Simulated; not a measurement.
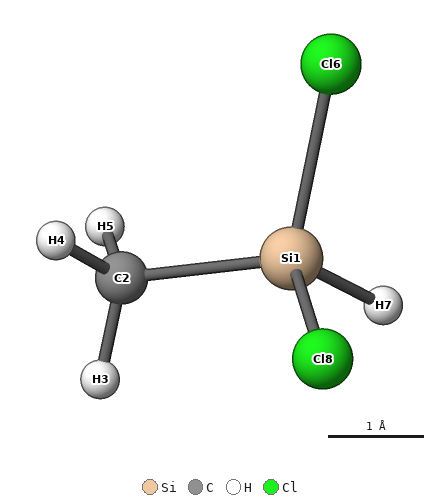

Figure 1. The structure as given in the input (ball-and-stick view, seen at a tilt; atoms are numbered from 1 in the order of the input). Bond lengths as drawn: Cl–Si 2.11 Å, C–H 1.10 Å, C–Si 1.88 Å and H–Si 1.46 Å.

**CH4Cl2Si: molecular dynamics (part 1 of 4)**

CH4Cl2Si, computed with RKS PBE/STO-3G.

It belongs to a series of runs on one base structure; here: dynamics from the start. Figures and captions count atoms from 1; the log counts them from 0 in places.

## Input file
```yaml
crystal:
  periodic: [false, false, false]
  atoms:
    - { symbol: Si, position_ang: [-0.01242, 0.00204, 0.005168] }
    - { symbol: C, position_ang: [0.004679, -0.010234, 1.880545] }
    - { symbol: H, position_ang: [-1.025972, -0.091727, 2.26786] }
    - { symbol: H, position_ang: [0.592102, -0.858465, 2.269659] }
    - { symbol: H, position_ang: [0.448595, 0.926335, 2.260931] }
    - { symbol: Cl, position_ang: [1.962904, 0.153588, -0.720478] }
    - { symbol: H, position_ang: [-0.767922, 1.11391, -0.569155] }
    - { symbol: Cl, position_ang: [-0.884266, -1.782147, -0.707829] }
basis:
  gaussian: { orbitals: STO-3G }
hamiltonian:
  xc: pbe
md:
  timestep: 0.5
  n_steps: 166
  ensemble: nve
  temperature: 1000.0
  initial_velocities: maxwell_boltzmann
  seed: 437116
  masses: [{ species: H, mass: 10.0 }]
```

Launched with:
```bash
dft run input.yaml --threads 1 --pin off --max-ram 2048MiB --backend cpu --events-out ev --progress --plain --runs-dir out
```

## What the program printed
```
Engine: dft, aarch64-unknown-linux-gnu
Functional definition: PBE
  parameter kappa = 0.804
  parameter beta = 0.06672455060314922
  exchange = pbe_x(kappa = kappa, mu = beta*pi^2/3)
  correlation = pbe_c(beta = beta)
463 factors; integrals over basis functions are off by at most 1.0e-5 eV
mean field evaluation 1: about -33631.0563 eV, gradient 2.9e1 eV
mean field evaluation 2: about -33628.8380 eV, gradient 3.8e1 eV
mean field evaluation 4: about -33634.4762 eV, gradient 1.1e0 eV
mean field evaluation 8: about -33634.4374 eV, gradient 4.6e-3 eV
mean field -33634.43744148 eV, -1236.0427777340 hartree, gradient 1.9e-5 eV, S^2 0.000000; 0 other end points of the search recorded, 0 dependent functions left out
the calculation of the forces begins
reference -33634.43746386 eV, -1236.0427785565 hartree; 29, 29 occupied and 7, 7 virtual orbitals, 463 factors
md step     0: t =     0.00 fs  T =  1000.0 K  F+E_penalty+E_count = -33634.43744148 eV  E_kin = 0.775560 eV  conserved = -33633.66188149 eV  (19 SCF iters)
these checks for a lower state are left out or cut short: starts, cluster_reference, orbital_swaps, neighbouring_geometries, increment
463 factors; integrals over basis functions are off by at most 1.0e-5 eV
mean field evaluation 16: about -33634.4280 eV, gradient 4.0e-5 eV
mean field -33634.42804067 eV, -1236.0424322606 hartree, gradient 1.9e-5 eV, S^2 0.000000; 0 other end points of the search recorded, 0 dependent functions left out
the calculation of the forces begins
reference -33634.42806303 eV, -1236.0424330823 hartree; 29, 29 occupied and 7, 7 virtual orbitals, 463 factors
md step     1: t =     0.50 fs  T =   988.0 K  F+E_penalty+E_count = -33634.42804067 eV  E_kin = 0.766253 eV  conserved = -33633.66178789 eV  (23 SCF iters)
[... from here on the SCF iterations and repeated set-up lines of each step are left out, up to the last step ...]
md step     2: t =     1.00 fs  T =   953.8 K  F+E_penalty+E_count = -33634.40133295 eV  E_kin = 0.739702 eV  conserved = -33633.66163072 eV  (23 SCF iters)
md step     3: t =     1.50 fs  T =   900.2 K  F+E_penalty+E_count = -33634.35961306 eV  E_kin = 0.698187 eV  conserved = -33633.66142596 eV  (23 SCF iters)
md step     4: t =     2.00 fs  T =   831.3 K  F+E_penalty+E_count = -33634.30595172 eV  E_kin = 0.644759 eV  conserved = -33633.66119253 eV  (23 SCF iters)
md step     5: t =     2.50 fs  T =   751.7 K  F+E_penalty+E_count = -33634.24391554 eV  E_kin = 0.582969 eV  conserved = -33633.66094646 eV  (23 SCF iters)
md step     6: t =     3.00 fs  T =   666.1 K  F+E_penalty+E_count = -33634.17730148 eV  E_kin = 0.516597 eV  conserved = -33633.66070408 eV  (23 SCF iters)
md step     7: t =     3.50 fs  T =   579.5 K  F+E_penalty+E_count = -33634.10988549 eV  E_kin = 0.449407 eV  conserved = -33633.66047835 eV  (18 SCF iters)
md step     8: t =     4.00 fs  T =   496.3 K  F+E_penalty+E_count = -33634.04520902 eV  E_kin = 0.384929 eV  conserved = -33633.66027972 eV  (18 SCF iters)
md step     9: t =     4.50 fs  T =   420.7 K  F+E_penalty+E_count = -33633.98640558 eV  E_kin = 0.326290 eV  conserved = -33633.66011590 eV  (18 SCF iters)
md step    10: t =     5.00 fs  T =   356.0 K  F+E_penalty+E_count = -33633.93607277 eV  E_kin = 0.276081 eV  conserved = -33633.65999166 eV  (18 SCF iters)
md step    11: t =     5.50 fs  T =   304.7 K  F+E_penalty+E_count = -33633.89619161 eV  E_kin = 0.236281 eV  conserved = -33633.65991033 eV  (18 SCF iters)
md step    12: t =     6.00 fs  T =   268.5 K  F+E_penalty+E_count = -33633.86808182 eV  E_kin = 0.208213 eV  conserved = -33633.65986930 eV  (18 SCF iters)
md step    13: t =     6.50 fs  T =   248.3 K  F+E_penalty+E_count = -33633.85240527 eV  E_kin = 0.192537 eV  conserved = -33633.65986816 eV  (19 SCF iters)
md step    14: t =     7.00 fs  T =   244.1 K  F+E_penalty+E_count = -33633.84918452 eV  E_kin = 0.189280 eV  conserved = -33633.65990481 eV  (15 SCF iters)
md step    15: t =     7.50 fs  T =   255.1 K  F+E_penalty+E_count = -33633.85784359 eV  E_kin = 0.197869 eV  conserved = -33633.65997465 eV  (15 SCF iters)
md step    16: t =     8.00 fs  T =   280.0 K  F+E_penalty+E_count = -33633.87726550 eV  E_kin = 0.217191 eV  conserved = -33633.66007472 eV  (19 SCF iters)
md step    17: t =     8.50 fs  T =   316.7 K  F+E_penalty+E_count = -33633.90585064 eV  E_kin = 0.245650 eV  conserved = -33633.66020112 eV  (18 SCF iters)
md step    18: t =     9.00 fs  T =   362.6 K  F+E_penalty+E_count = -33633.94158364 eV  E_kin = 0.281234 eV  conserved = -33633.66034972 eV  (19 SCF iters)
md step    19: t =     9.50 fs  T =   414.7 K  F+E_penalty+E_count = -33633.98210488 eV  E_kin = 0.321590 eV  conserved = -33633.66051528 eV  (21 SCF iters)
md step    20: t =    10.00 fs  T =   469.5 K  F+E_penalty+E_count = -33634.02479397 eV  E_kin = 0.364100 eV  conserved = -33633.66069351 eV  (18 SCF iters)
md step    21: t =    10.50 fs  T =   523.5 K  F+E_penalty+E_count = -33634.06686031 eV  E_kin = 0.405983 eV  conserved = -33633.66087722 eV  (22 SCF iters)
md step    22: t =    11.00 fs  T =   573.0 K  F+E_penalty+E_count = -33634.10545725 eV  E_kin = 0.444398 eV  conserved = -33633.66105901 eV  (22 SCF iters)
md step    23: t =    11.50 fs  T =   614.5 K  F+E_penalty+E_count = -33634.13781154 eV  E_kin = 0.476583 eV  conserved = -33633.66122848 eV  (23 SCF iters)
md step    24: t =    12.00 fs  T =   644.7 K  F+E_penalty+E_count = -33634.16138013 eV  E_kin = 0.500005 eV  conserved = -33633.66137494 eV  (23 SCF iters)
md step    25: t =    12.50 fs  T =   660.9 K  F+E_penalty+E_count = -33634.17402330 eV  E_kin = 0.512538 eV  conserved = -33633.66148559 eV  (23 SCF iters)
md step    26: t =    13.00 fs  T =   661.0 K  F+E_penalty+E_count = -33634.17419818 eV  E_kin = 0.512650 eV  conserved = -33633.66154846 eV  (23 SCF iters)
md step    27: t =    13.50 fs  T =   644.2 K  F+E_penalty+E_count = -33634.16115275 eV  E_kin = 0.499602 eV  conserved = -33633.66155109 eV  (23 SCF iters)
md step    28: t =    14.00 fs  T =   610.7 K  F+E_penalty+E_count = -33634.13510987 eV  E_kin = 0.473626 eV  conserved = -33633.66148359 eV  (23 SCF iters)
md step    29: t =    14.50 fs  T =   562.3 K  F+E_penalty+E_count = -33634.09740832 eV  E_kin = 0.436068 eV  conserved = -33633.66134047 eV  (23 SCF iters)
md step    30: t =    15.00 fs  T =   502.1 K  F+E_penalty+E_count = -33634.05056842 eV  E_kin = 0.389444 eV  conserved = -33633.66112393 eV  (23 SCF iters)
md step    31: t =    15.50 fs  T =   435.0 K  F+E_penalty+E_count = -33633.99823942 eV  E_kin = 0.337393 eV  conserved = -33633.66084602 eV  (23 SCF iters)
md step    32: t =    16.00 fs  T =   366.8 K  F+E_penalty+E_count = -33633.94499352 eV  E_kin = 0.284463 eV  conserved = -33633.66053038 eV  (23 SCF iters)
md step    33: t =    16.50 fs  T =   304.0 K  F+E_penalty+E_count = -33633.89594330 eV  E_kin = 0.235733 eV  conserved = -33633.66020993 eV  (18 SCF iters)
md step    34: t =    17.00 fs  T =   253.1 K  F+E_penalty+E_count = -33633.85620519 eV  E_kin = 0.196277 eV  conserved = -33633.65992867 eV  (18 SCF iters)
md step    35: t =    17.50 fs  T =   219.9 K  F+E_penalty+E_count = -33633.83024818 eV  E_kin = 0.170521 eV  conserved = -33633.65972760 eV  (18 SCF iters)
md step    36: t =    18.00 fs  T =   208.4 K  F+E_penalty+E_count = -33633.82125553 eV  E_kin = 0.161616 eV  conserved = -33633.65963933 eV  (18 SCF iters)
md step    37: t =    18.50 fs  T =   220.4 K  F+E_penalty+E_count = -33633.83061586 eV  E_kin = 0.170934 eV  conserved = -33633.65968168 eV  (19 SCF iters)
md step    38: t =    19.00 fs  T =   255.1 K  F+E_penalty+E_count = -33633.85765956 eV  E_kin = 0.197808 eV  conserved = -33633.65985137 eV  (18 SCF iters)
md step    39: t =    19.50 fs  T =   308.9 K  F+E_penalty+E_count = -33633.89971329 eV  E_kin = 0.239588 eV  conserved = -33633.66012507 eV  (18 SCF iters)
md step    40: t =    20.00 fs  T =   376.5 K  F+E_penalty+E_count = -33633.95246262 eV  E_kin = 0.291999 eV  conserved = -33633.66046377 eV  (21 SCF iters)
md step    41: t =    20.50 fs  T =   450.9 K  F+E_penalty+E_count = -33634.01054965 eV  E_kin = 0.349728 eV  conserved = -33633.66082187 eV  (18 SCF iters)
md step    42: t =    21.00 fs  T =   524.9 K  F+E_penalty+E_count = -33634.06828219 eV  E_kin = 0.407128 eV  conserved = -33633.66115415 eV  (18 SCF iters)
md step    43: t =    21.50 fs  T =   591.7 K  F+E_penalty+E_count = -33634.12033506 eV  E_kin = 0.458912 eV  conserved = -33633.66142318 eV  (23 SCF iters)
md step    44: t =    22.00 fs  T =   645.6 K  F+E_penalty+E_count = -33634.16234260 eV  E_kin = 0.500739 eV  conserved = -33633.66160380 eV  (23 SCF iters)
md step    45: t =    22.50 fs  T =   682.9 K  F+E_penalty+E_count = -33634.19131881 eV  E_kin = 0.529638 eV  conserved = -33633.66168105 eV  (23 SCF iters)
md step    46: t =    23.00 fs  T =   701.7 K  F+E_penalty+E_count = -33634.20589206 eV  E_kin = 0.544239 eV  conserved = -33633.66165300 eV  (23 SCF iters)
md step    47: t =    23.50 fs  T =   702.5 K  F+E_penalty+E_count = -33634.20634224 eV  E_kin = 0.544814 eV  conserved = -33633.66152855 eV  (23 SCF iters)
md step    48: t =    24.00 fs  T =   687.4 K  F+E_penalty+E_count = -33634.19445966 eV  E_kin = 0.533131 eV  conserved = -33633.66132874 eV  (23 SCF iters)
md step    49: t =    24.50 fs  T =   660.4 K  F+E_penalty+E_count = -33634.17323447 eV  E_kin = 0.512153 eV  conserved = -33633.66108112 eV  (23 SCF iters)
md step    50: t =    25.00 fs  T =   626.1 K  F+E_penalty+E_count = -33634.14642021 eV  E_kin = 0.485601 eV  conserved = -33633.66081914 eV  (23 SCF iters)
md step    51: t =    25.50 fs  T =   589.8 K  F+E_penalty+E_count = -33634.11801117 eV  E_kin = 0.457434 eV  conserved = -33633.66057738 eV  (18 SCF iters)
md step    52: t =    26.00 fs  T =   556.1 K  F+E_penalty+E_count = -33634.09170661 eV  E_kin = 0.431320 eV  conserved = -33633.66038667 eV  (18 SCF iters)
md step    53: t =    26.50 fs  T =   528.9 K  F+E_penalty+E_count = -33634.07043990 eV  E_kin = 0.410173 eV  conserved = -33633.66026726 eV  (18 SCF iters)
md step    54: t =    27.00 fs  T =   510.4 K  F+E_penalty+E_count = -33634.05605540 eV  E_kin = 0.395828 eV  conserved = -33633.66022704 eV  (18 SCF iters)
md step    55: t =    27.50 fs  T =   501.5 K  F+E_penalty+E_count = -33634.04917990 eV  E_kin = 0.388920 eV  conserved = -33633.66026012 eV  (18 SCF iters)
md step    56: t =    28.00 fs  T =   501.5 K  F+E_penalty+E_count = -33634.04930260 eV  E_kin = 0.388953 eV  conserved = -33633.66034937 eV  (18 SCF iters)
md step    57: t =    28.50 fs  T =   508.7 K  F+E_penalty+E_count = -33634.05502753 eV  E_kin = 0.394557 eV  conserved = -33633.66047087 eV  (18 SCF iters)
md step    58: t =    29.00 fs  T =   520.7 K  F+E_penalty+E_count = -33634.06443078 eV  E_kin = 0.403830 eV  conserved = -33633.66060071 eV  (18 SCF iters)
md step    59: t =    29.50 fs  T =   534.7 K  F+E_penalty+E_count = -33634.07543420 eV  E_kin = 0.414717 eV  conserved = -33633.66071674 eV  (18 SCF iters)
md step    60: t =    30.00 fs  T =   548.4 K  F+E_penalty+E_count = -33634.08613392 eV  E_kin = 0.425329 eV  conserved = -33633.66080515 eV  (18 SCF iters)
md step    61: t =    30.50 fs  T =   559.8 K  F+E_penalty+E_count = -33634.09502414 eV  E_kin = 0.434165 eV  conserved = -33633.66085947 eV  (18 SCF iters)
md step    62: t =    31.00 fs  T =   567.6 K  F+E_penalty+E_count = -33634.10110775 eV  E_kin = 0.440228 eV  conserved = -33633.66088022 eV  (22 SCF iters)
md step    63: t =    31.50 fs  T =   571.2 K  F+E_penalty+E_count = -33634.10390059 eV  E_kin = 0.443027 eV  conserved = -33633.66087353 eV  (18 SCF iters)
md step    64: t =    32.00 fs  T =   570.6 K  F+E_penalty+E_count = -33634.10335481 eV  E_kin = 0.442506 eV  conserved = -33633.66084848 eV  (18 SCF iters)
md step    65: t =    32.50 fs  T =   565.9 K  F+E_penalty+E_count = -33634.09973308 eV  E_kin = 0.438921 eV  conserved = -33633.66081207 eV  (18 SCF iters)
md step    66: t =    33.00 fs  T =   557.9 K  F+E_penalty+E_count = -33634.09347798 eV  E_kin = 0.432703 eV  conserved = -33633.66077451 eV  (18 SCF iters)
md step    67: t =    33.50 fs  T =   547.1 K  F+E_penalty+E_count = -33634.08507949 eV  E_kin = 0.424337 eV  conserved = -33633.66074209 eV  (18 SCF iters)
md step    68: t =    34.00 fs  T =   534.1 K  F+E_penalty+E_count = -33634.07497952 eV  E_kin = 0.414261 eV  conserved = -33633.66071864 eV  (18 SCF iters)
md step    69: t =    34.50 fs  T =   519.4 K  F+E_penalty+E_count = -33634.06351309 eV  E_kin = 0.402808 eV  conserved = -33633.66070537 eV  (18 SCF iters)
md step    70: t =    35.00 fs  T =   503.1 K  F+E_penalty+E_count = -33634.05089075 eV  E_kin = 0.390190 eV  conserved = -33633.66070030 eV  (18 SCF iters)
md step    71: t =    35.50 fs  T =   485.5 K  F+E_penalty+E_count = -33634.03722342 eV  E_kin = 0.376523 eV  conserved = -33633.66070076 eV  (18 SCF iters)
md step    72: t =    36.00 fs  T =   466.6 K  F+E_penalty+E_count = -33634.02257285 eV  E_kin = 0.361873 eV  conserved = -33633.66069946 eV  (18 SCF iters)
md step    73: t =    36.50 fs  T =   446.6 K  F+E_penalty+E_count = -33634.00703516 eV  E_kin = 0.346343 eV  conserved = -33633.66069179 eV  (19 SCF iters)
md step    74: t =    37.00 fs  T =   425.7 K  F+E_penalty+E_count = -33633.99082120 eV  E_kin = 0.330149 eV  conserved = -33633.66067214 eV  (18 SCF iters)
md step    75: t =    37.50 fs  T =   404.5 K  F+E_penalty+E_count = -33633.97433591 eV  E_kin = 0.313699 eV  conserved = -33633.66063719 eV  (18 SCF iters)
md step    76: t =    38.00 fs  T =   383.8 K  F+E_penalty+E_count = -33633.95822815 eV  E_kin = 0.297644 eV  conserved = -33633.66058463 eV  (18 SCF iters)
md step    77: t =    38.50 fs  T =   364.8 K  F+E_penalty+E_count = -33633.94340569 eV  E_kin = 0.282888 eV  conserved = -33633.66051758 eV  (19 SCF iters)
md step    78: t =    39.00 fs  T =   348.8 K  F+E_penalty+E_count = -33633.93099054 eV  E_kin = 0.270549 eV  conserved = -33633.66044204 eV  (19 SCF iters)
md step    79: t =    39.50 fs  T =   337.6 K  F+E_penalty+E_count = -33633.92222049 eV  E_kin = 0.261853 eV  conserved = -33633.66036778 eV  (18 SCF iters)
md step    80: t =    40.00 fs  T =   332.6 K  F+E_penalty+E_count = -33633.91829602 eV  E_kin = 0.257989 eV  conserved = -33633.66030730 eV  (18 SCF iters)
md step    81: t =    40.50 fs  T =   335.1 K  F+E_penalty+E_count = -33633.92018985 eV  E_kin = 0.259916 eV  conserved = -33633.66027359 eV  (18 SCF iters)
md step    82: t =    41.00 fs  T =   345.8 K  F+E_penalty+E_count = -33633.92844740 eV  E_kin = 0.268169 eV  conserved = -33633.66027871 eV  (18 SCF iters)
md step    83: t =    41.50 fs  T =   364.5 K  F+E_penalty+E_count = -33633.94300908 eV  E_kin = 0.282678 eV  conserved = -33633.66033106 eV  (18 SCF iters)
md step    84: t =    42.00 fs  T =   390.2 K  F+E_penalty+E_count = -33633.96308984 eV  E_kin = 0.302656 eV  conserved = -33633.66043379 eV  (18 SCF iters)
md step    85: t =    42.50 fs  T =   421.1 K  F+E_penalty+E_count = -33633.98714191 eV  E_kin = 0.326559 eV  conserved = -33633.66058332 eV  (18 SCF iters)
md step    86: t =    43.00 fs  T =   454.1 K  F+E_penalty+E_count = -33634.01291777 eV  E_kin = 0.352148 eV  conserved = -33633.66076994 eV  (21 SCF iters)
md step    87: t =    43.50 fs  T =   485.7 K  F+E_penalty+E_count = -33634.03763354 eV  E_kin = 0.376656 eV  conserved = -33633.66097765 eV  (24 SCF iters)
md step    88: t =    44.00 fs  T =   511.9 K  F+E_penalty+E_count = -33634.05822726 eV  E_kin = 0.397042 eV  conserved = -33633.66118549 eV  (24 SCF iters)
md step    89: t =    44.50 fs  T =   529.1 K  F+E_penalty+E_count = -33634.07169513 eV  E_kin = 0.410327 eV  conserved = -33633.66136818 eV  (23 SCF iters)
md step    90: t =    45.00 fs  T =   533.8 K  F+E_penalty+E_count = -33634.07548812 eV  E_kin = 0.413990 eV  conserved = -33633.66149810 eV  (24 SCF iters)
md step    91: t =    45.50 fs  T =   524.0 K  F+E_penalty+E_count = -33634.06793831 eV  E_kin = 0.406391 eV  conserved = -33633.66154753 eV  (23 SCF iters)
md step    92: t =    46.00 fs  T =   499.2 K  F+E_penalty+E_count = -33634.04867411 eV  E_kin = 0.387180 eV  conserved = -33633.66149368 eV  (23 SCF iters)
md step    93: t =    46.50 fs  T =   461.1 K  F+E_penalty+E_count = -33634.01895371 eV  E_kin = 0.357630 eV  conserved = -33633.66132374 eV  (23 SCF iters)
md step    94: t =    47.00 fs  T =   413.6 K  F+E_penalty+E_count = -33633.98182905 eV  E_kin = 0.320787 eV  conserved = -33633.66104242 eV  (23 SCF iters)
md step    95: t =    47.50 fs  T =   362.8 K  F+E_penalty+E_count = -33633.94203551 eV  E_kin = 0.281358 eV  conserved = -33633.66067792 eV  (18 SCF iters)
md step    96: t =    48.00 fs  T =   316.2 K  F+E_penalty+E_count = -33633.90552651 eV  E_kin = 0.245245 eV  conserved = -33633.66028165 eV  (19 SCF iters)
md step    97: t =    48.50 fs  T =   282.0 K  F+E_penalty+E_count = -33633.87865057 eV  E_kin = 0.218727 eV  conserved = -33633.65992382 eV  (18 SCF iters)
```

Timing: the PBE/STO-3G dynamics run behind this (8 atoms in its input) took 4.4 min of wall time on one thread of Arm Neoverse V1, with a peak memory of 0.081 GiB. The host was shared, and the program was a development build.
